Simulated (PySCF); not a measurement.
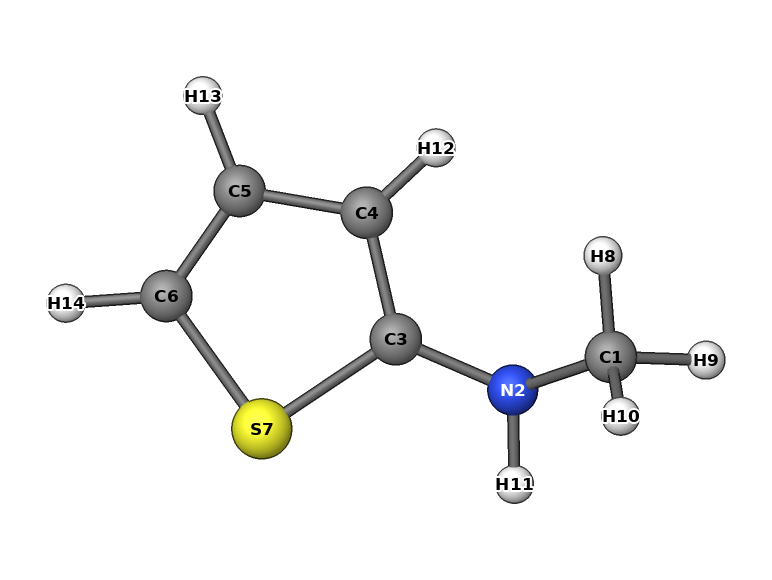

The questions are on isotropic NMR shieldings of the H atoms. Geometry: a frame of a GFN2-xTB molecular-dynamics simulation, not a minimum. Method: GIAO PBE0/pcSseg-1 NMR shielding, non-relativistic, gas phase (PySCF 2.14.0).

Give the isotropic NMR shieldings of the H atoms atom by atom.

| atom | σ (ppm) |
| --- | --- |
| H8 | 27.77 |
| H9 | 27.98 |
| H10 | 27.95 |
| H11 | 28.23 |
| H12 | 25.95 |
| H13 | 24.46 |
| H14 | 24.82 |

Run time: the PBE0/pcSseg-1 NMR shielding run behind this (14 atoms in its input) took 46 s of wall time on one thread (processor not recorded).
